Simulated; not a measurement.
# STM images of Ir(531)

Constant-current images of Ir(531), simulated with PBE, 14 × 14 k-points in the plane, at a sample bias of −2 V and +2 V. Heights count from the topmost atom.

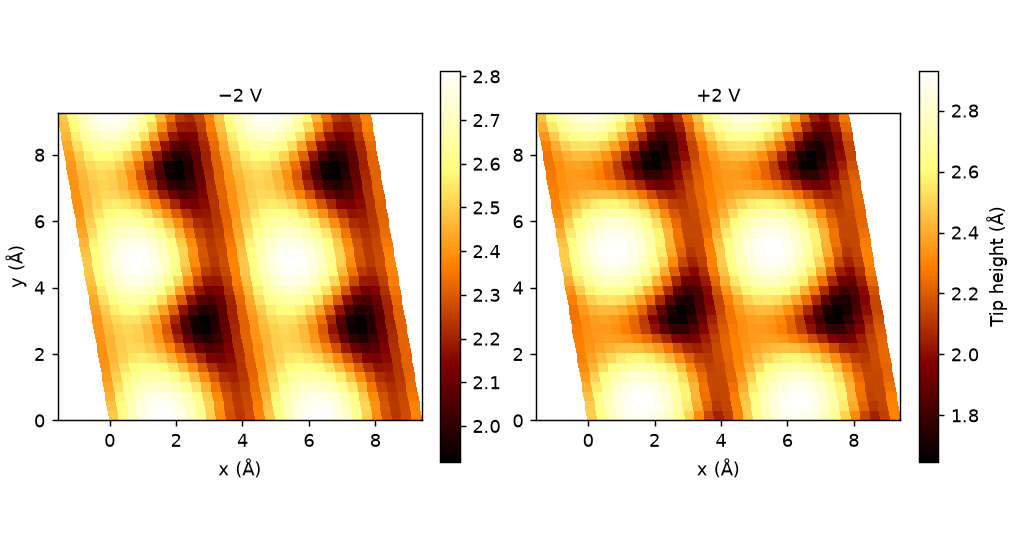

At −2 V, where electrons tunnel out of filled states of the sample, the tip stands highest over an Ir atom of the outermost layer, and its height varies by 0.90 Å. At +2 V, where electrons tunnel into empty states of the sample, the tip stands highest over an Ir atom of the outermost layer, and its height varies by 1.29 Å. Both polarities show the maximum at the same kind of site. The images rest on the density of states at the tip's centre (Tersoff–Hamann), without a real tip's shape or forces.

Cost of the run (SCF and DOS, PBE, Ir, 11 atoms, k-mesh 14×14×1, cutoff 420 eV): 6.3 min of wall time on 4 threads of Arm Neoverse V2, shared host.
